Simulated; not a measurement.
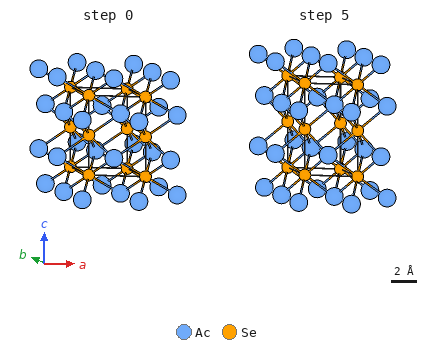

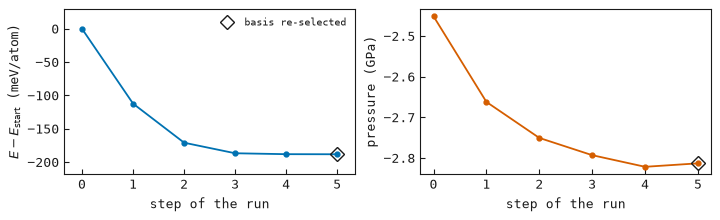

First and last geometry of a relaxation of a crystal of AcSe (built on the antiNiAs type) (coarse preliminary run), with the history of the run. A ball-and-stick model of the cell of the calculation, seen slightly off an axis.

Computed with DFT PBE, scalar-relativistic, plane waves, PAW.

Input file:
```yaml
crystal:
  lattice:
    - [4.8162753993, 0.0, 0.0]
    - [-2.4081376997, 4.1710168474, 0.0]
    - [0.0, 0.0, 6.7127087909]
  atoms:
    - { symbol: Ac, position: [0.3333333333, 0.6666666667, 0.25] }
    - { symbol: Ac, position: [0.6666666667, 0.3333333333, 0.75] }
    - { symbol: Se, position: [0.0, 0.0, 0.0] }
    - { symbol: Se, position: [0.0, 0.0, 0.5] }
basis:
  ecutwfc: 600
  ecutrho_ratio: 5
kpoints:
  mp_grid: { grid: [4, 4, 4] }
hamiltonian:
  xc: pbe
scf:
  occupations: { method: gaussian, width: 0.05 }
output:
  forces: true
  stress: true
  eigenvalues: true
relax:
  f_tol: 0.04
  max_steps: 40
  cell: { stress_tol: 0.4, fix: [volume] }
```

What do the curves and the structures tell?

It converged. After 4 accepted moves (5 points after the start) the energy has fallen by 188 meV per atom. All forces vanish by symmetry, so only the cell relaxes. Pressure: −2.45 GPa at the start and −2.81 GPa at the end. The SCF was repeated once at an unchanged geometry on a basis and grid sized afresh for the cell, which shifted the energy by 0.1 meV per atom at most. No atom moves by more than 0.005 Å relative to the cell. The drawn cell changes at constant volume: a = b 4.816 → 4.486 Å (−6.9 %), c 6.713 → 7.736 Å (+15.3 %). Some distances before and after: Se3–Se4 3.356 → 3.868 Å, Ac1–Se3 3.248 → 3.233 Å. Among the angles between lasting bonds that change: Se3–Ac1–Se4 62.2° → 73.5°, Se3–Ac1–Se3 95.7° → 87.9°, Ac1–Se3–Ac2 84.3° → 92.1°. The space group stays P6_3/mmc (No. 194).

Cost: the PBE fixed-volume relaxation behind this (4 atoms in its input) took 88 s (wall time) on 2 threads (processor not recorded). The program was a development build.
